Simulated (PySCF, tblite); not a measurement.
# C4H16GeN2Si: geometry, infrared bands and NMR shifts, part 2 of 2

tblite 0.8.0 and PySCF 2.14.0. Atoms count from 0. The steps go on from the part before.

### 4 Shielding tensors: PBE0/pcSseg-1

The job: settings as JSON, then the geometry in Å.

```
{"job": {"kind": "nmr", "xc": "PBE0", "basis": "pcSseg-1"}, "charge": 0, "multiplicity": 1}
C      1.854418    -0.763011    -1.295281
N      1.179810     0.334086    -0.637953
C      2.103118     1.256529    -0.021283
N      0.206477    -0.140731     0.285965
Ge     0.627601    -0.977693     1.874043
Si    -1.330141     0.607030    -0.043195
C     -2.614727    -0.144674     1.134142
C     -1.789657     0.287917    -1.855985
H      1.098532    -1.413544    -1.730976
H      2.478827    -1.351894    -0.606295
H      2.483839    -0.362700    -2.089400
H      2.770542     1.653522    -0.784738
H      1.532939     2.074944     0.415120
H      2.705247     0.780830     0.771162
H      0.579037    -0.025619     3.038871
H     -0.362099    -2.074448     2.084093
H      2.004189    -1.575762     1.822853
H     -1.244716     2.063310     0.199840
H     -3.581168     0.331797     1.008748
H     -2.743925    -1.207858     0.953780
H     -2.313024    -0.017475     2.170444
H     -2.693593     0.827690    -2.117016
H     -1.964878    -0.765460    -2.052796
H     -0.998381     0.622978    -2.516588
```

With the program's defaults for keys left out, this is: GIAO PBE0/pcSseg-1 NMR shielding, non-relativistic, gas phase.

Output:

```text
coarse grid: 84344 points
cycle   1  E = -2636.9666602325  dE = -1.103e-01  |g| = 9.869e-01  |ddm| = 4.339e+00
cycle   2  E = -2636.9259308258  dE =  4.073e-02  |g| = 1.035e+00  |ddm| = 1.243e+00
cycle   3  E = -2637.0690821749  dE = -1.432e-01  |g| = 1.527e-01  |ddm| = 8.068e-01
cycle   4  E = -2637.0728025977  dE = -3.720e-03  |g| = 7.358e-02  |ddm| = 1.919e-01
cycle   5  E = -2637.0739307873  dE = -1.128e-03  |g| = 6.996e-03  |ddm| = 7.412e-02
cycle   6  E = -2637.0739417582  dE = -1.097e-05  |g| = 1.666e-03  |ddm| = 9.733e-03
cycle   7  E = -2637.0739423884  dE = -6.302e-07  |g| = 5.735e-04  |ddm| = 2.138e-03
final grid: 177736 points
cycle   8  E = -2637.0739595593  dE = -1.435e-07  |g| = 7.213e-04  |ddm| = 2.825e-03
cycle   9  E = -2637.0739594998  dE =  5.950e-08  |g| = 8.839e-04  |ddm| = 1.370e-03
cycle  10  E = -2637.0739596844  dE = -1.845e-07  |g| = 1.002e-04  |ddm| = 7.784e-04
cycle  11  E = -2637.0739596865  dE = -2.163e-09  |g| = 1.393e-05  |ddm| = 9.979e-05
cycle  12  E = -2637.0739596866  dE = -3.638e-11  |g| = 4.634e-06  |ddm| = 1.798e-05
converged SCF energy = -2637.0739596866

GIAO shielding tensors (ppm)
atom      isotropic    diamagn.    paramagn.     s11        s22        s33       span
  0 C      137.843     248.348    -110.505    107.025    122.307    184.197     77.172
  1 N      191.333     318.735    -127.402    133.273    184.167    256.560    123.287
  2 C      138.543     248.680    -110.137    113.916    118.754    182.959     69.043
  3 N      182.921     333.001    -150.080    117.930    145.626    285.209    167.279
  4 Ge    1550.187    2758.101   -1207.914   1388.970   1599.378   1662.213    273.244
  5 Si     364.042     883.490    -519.447    319.225    375.211    397.692     78.467
  6 C      188.819     256.865     -68.046    184.887    189.847    191.723      6.836
  7 C      188.102     255.792     -67.690    177.492    191.294    195.522     18.030
  8 H       29.253      32.587      -3.334     24.740     28.261     34.757     10.016
  9 H       29.143      31.877      -2.734     24.856     28.470     34.104      9.248
 10 H       29.375      30.714      -1.339     25.238     25.972     36.915     11.677
 11 H       29.334      30.368      -1.035     24.840     26.257     36.904     12.064
 12 H       28.856      31.873      -3.017     24.731     27.107     34.730      9.998
 13 H       29.403      31.485      -2.082     25.083     28.938     34.188      9.104
 14 H       27.480      30.644      -3.164     20.861     22.276     39.304     18.443
 15 H       27.913      31.494      -3.581     20.816     24.060     38.862     18.045
 16 H       26.756      30.806      -4.050     19.293     23.788     37.187     17.894
 17 H       26.643      31.921      -5.277     22.905     25.398     31.628      8.723
 18 H       31.662      29.777       1.884     26.897     28.313     39.776     12.878
 19 H       31.557      33.092      -1.535     27.708     29.675     37.288      9.579
 20 H       31.523      32.639      -1.116     26.040     31.379     37.151     11.111
 21 H       31.991      30.183       1.808     27.452     28.594     39.927     12.475
 22 H       31.723      33.026      -1.303     28.049     29.422     37.697      9.648
 23 H       30.800      33.414      -2.614     25.350     30.556     36.494     11.145
```

Run time: 72 s. Hardware: 1 thread of Arm Neoverse V2, shared host; peak memory 1.1 GiB.

The references, computed at this level on geometries of the same kind, shield at (ppm): ¹H TMS 31.72, ¹³C TMS 186.9, ²⁹Si TMS 349.2, ¹⁵N NH3 267.7, ⁷³Ge GeMe4 1331. Their shielding less the atom's gives the shift. The references are single molecules in the gas phase, so shifts against H2O, NH3, PH3, H3PO4 or CFCl3 are not on the usual liquid scales and can be off by tens of ppm. Atoms listed in one row are averaged.

| atoms | environment | σ (ppm) | δ (ppm) |
| --- | --- | --- | --- |
| C0, C2 | methyl carbon bonded to N | 138.2 | 48.7 |
| C6, C7 | methyl carbon bonded to Si | 188.5 | -1.5 |
| H17 | hydrogen on a silicon bonded to 2 C, N | 26.64 | 5.07 |
| H14, H15, H16 | hydrogen on a germanium bonded to N | 27.38 | 4.33 |
| H8, H9, H10, H11, H12, H13 | hydrogen on a methyl carbon bonded to N | 29.23 | 2.49 |
| H18, H19, H20, H21, H22, H23 | hydrogen on a methyl carbon bonded to Si | 31.54 | 0.17 |
| N3 | nitrogen bonded to Ge, N, Si | 182.9 | 84.8 |
| N1 | nitrogen bonded to 2 C, N | 191.3 | 76.4 |
| Ge4 | germanium bonded to N, 3 H | 1550 | -219 |
| Si5 | silicon bonded to 2 C, N, H | 364.0 | -14.9 |

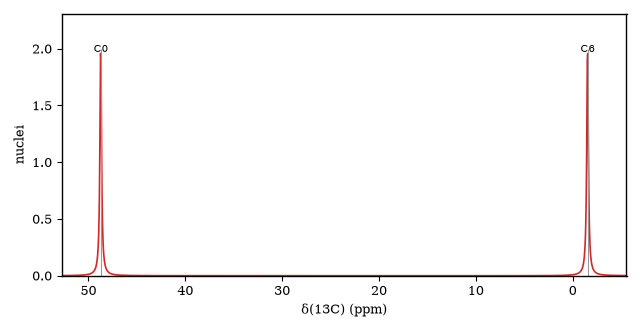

¹³C lines at the computed shifts, without couplings. Lines are broadened to a width of 0.20 ppm (Lorentzian).

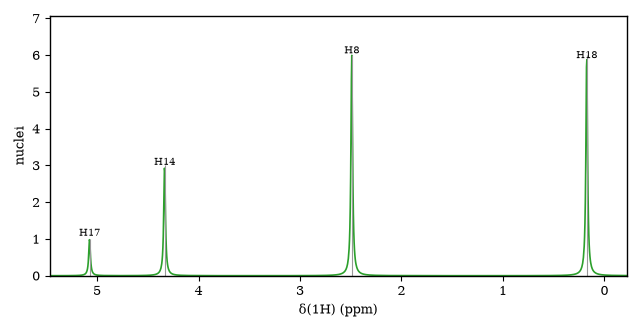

¹H lines at the computed shifts, without couplings. Lines are broadened to a width of 0.02 ppm (Lorentzian).

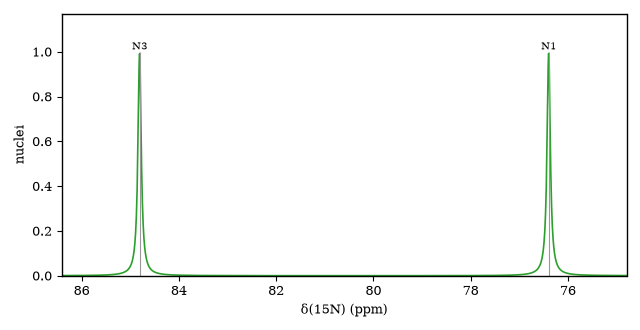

¹⁵N lines at the computed shifts, without couplings. Lines are broadened to a width of 0.08 ppm (Lorentzian).

The run also stored atomic charges by several schemes (e):

| atoms | Mulliken | IAO | Hirshfeld | ESP fit |
| --- | --- | --- | --- | --- |
| C0, C2 | -0.07 | -0.30 | -0.08 | -0.46 |
| N1 | -0.42 | -0.14 | -0.04 | -0.07 |
| N3 | -0.84 | -0.67 | -0.22 | -0.30 |
| Ge4 | 0.39 | 0.56 | 0.33 | 0.25 |
| Si5 | 0.97 | 1.05 | 0.38 | 0.87 |
| C6, C7 | -0.65 | -0.73 | -0.22 | -0.75 |

Mulliken charges:

C0 -0.07; N1 -0.42; C2 -0.08; N3 -0.84; Ge4 0.39; Si5 0.97; C6 -0.67; C7 -0.62; H8 0.12; H9 0.09; H10 0.11; H11 0.12; H12 0.13; H13 0.09; H14 -0.02; H15 -0.01; H16 0.00; H17 -0.11; H18 0.14; H19 0.14; H20 0.14; H21 0.13; H22 0.13; H23 0.14

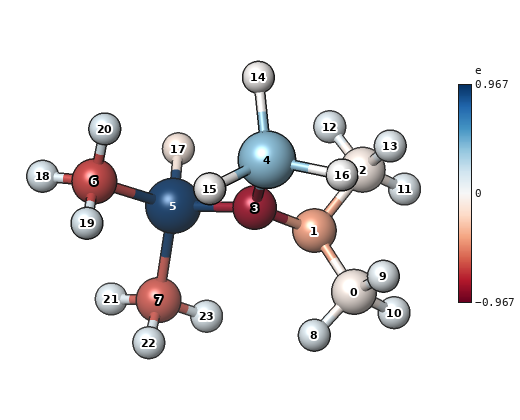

Mulliken charges, as colours on the atoms.

Mayer bond orders: C0–N1 0.95, N1–C2 0.95, N1–N3 0.95, N3–Ge4 0.78, N3–Si5 0.88, Si5–C6 0.93, Si5–C7 0.95.

The fields below are evaluated on a grid from the run's orbitals.

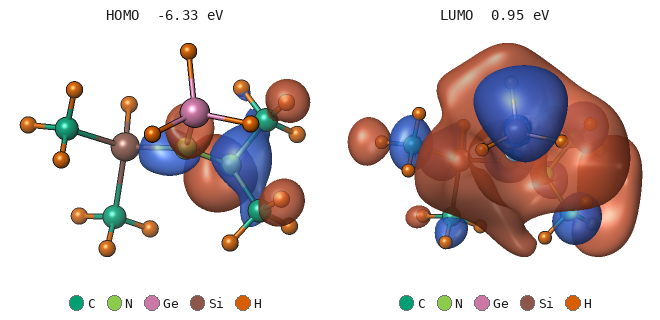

Frontier orbitals at PBE0/pcSseg-1; each surface holds 70 % of the orbital's density, blue and red mark the sign.

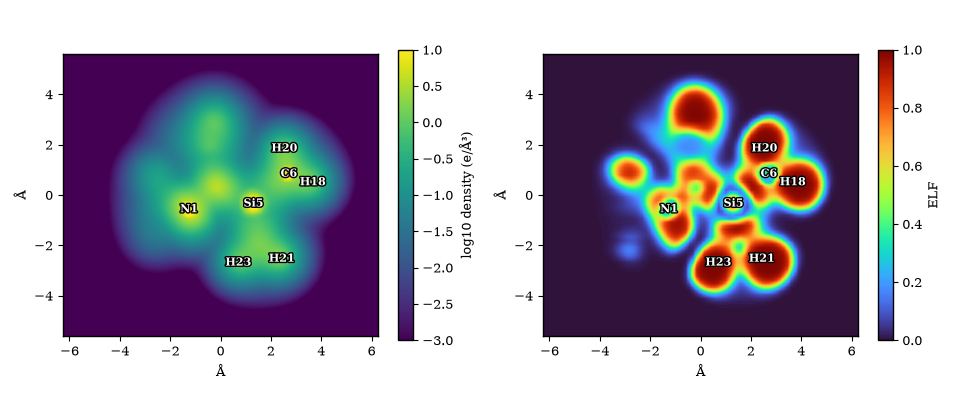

Density (left) and ELF (right) in a plane through or near 7 of the atoms.

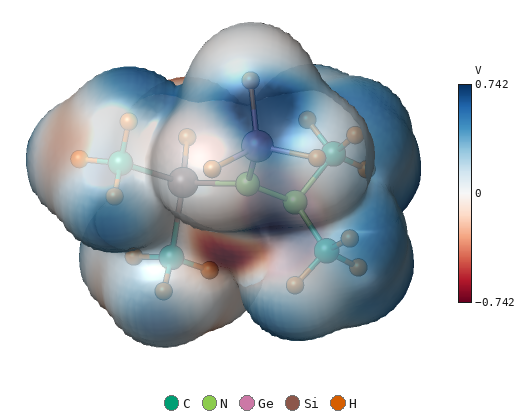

Electrostatic potential on the surface of density 0.002 e/bohr³; red is low, blue high. It runs from -0.72 V near N1 to 0.74 V near H11.

### 5 Outcome

What follows sums up all 2 parts.

| quantity | value |
| --- | --- |
| strongest single infrared mode (GFN2-xTB) | 1989 cm⁻¹, 470 km/mol |
| zero-point energy (GFN2-xTB) | 118.8 kcal/mol |
| ¹³C shifts against TMS (PBE0/pcSseg-1, means over atoms taken as alike) | 48.7, -1.5 ppm |
| ¹H shifts against TMS (PBE0/pcSseg-1, means over atoms taken as alike) | 5.07, 4.33, 2.49, 0.17 ppm |
| ¹⁵N shifts against NH3 (PBE0/pcSseg-1) | 84.8, 76.4 ppm |
| ⁷³Ge shifts against GeMe4 (PBE0/pcSseg-1) | -219 ppm |
| ²⁹Si shifts against TMS (PBE0/pcSseg-1) | -14.9 ppm |
| surface potential, least and greatest | -0.72 V and 0.74 V |

**Reading.** Over 226 steps the energy fell by 1.164 eV; of the close pairs, Ge4–H15 changed most, 1.555 to 1.492 Å. No mode is imaginary among the 66: a minimum at this level. The strongest single mode, at 1989 cm⁻¹, moves mainly H16 and H14. Unscaled tight-binding wavenumbers are off by several per cent, some by more. Its intensities can rank the bands wrongly. The most deshielded carbon is C0, C2 (mean) (methyl carbon bonded to N), at 48.7 ppm: deshielded by the electronegative neighbour. At PBE0/pcSseg-1: Shielding is most anisotropic at Ge4 (span 273 ppm, paramagnetic term -1208 ppm). Spin-orbit coupling is left out, which matters for shieldings and couplings at and beside the heavy atoms.
